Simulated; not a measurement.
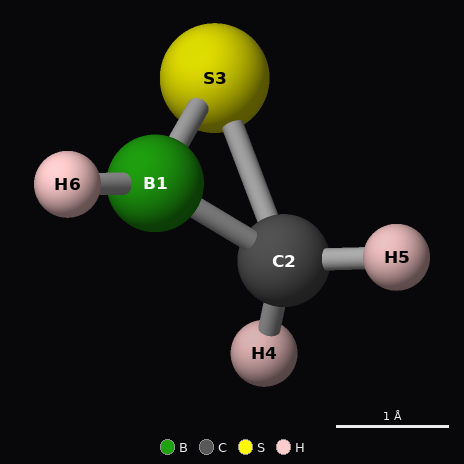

Atoms carry their numbers in the input. The geometry was computed by an optimisation with PBE0-D4/def2-TZVP. No frequency run is at hand to confirm it as a minimum.

Give these bond angles: C2–B1–S3, C2–B1–H6, S3–B1–H6, B1–C2–S3, B1–C2–H4, S3–C2–H4, H4–C2–H5, B1–S3–C2.

```
   angle  degrees
C2–B1–S3     69.1
C2–B1–H6    148.6
S3–B1–H6    142.3
B1–C2–S3     60.7
B1–C2–H4    121.2
S3–C2–H4    114.2
H4–C2–H5    113.5
B1–S3–C2     50.2
```

Time and hardware: a run of the PBE0-D4/def2-TZVP calculation behind this took 11 s of wall time on 2 threads of Arm Neoverse V1. Shared host; development build.
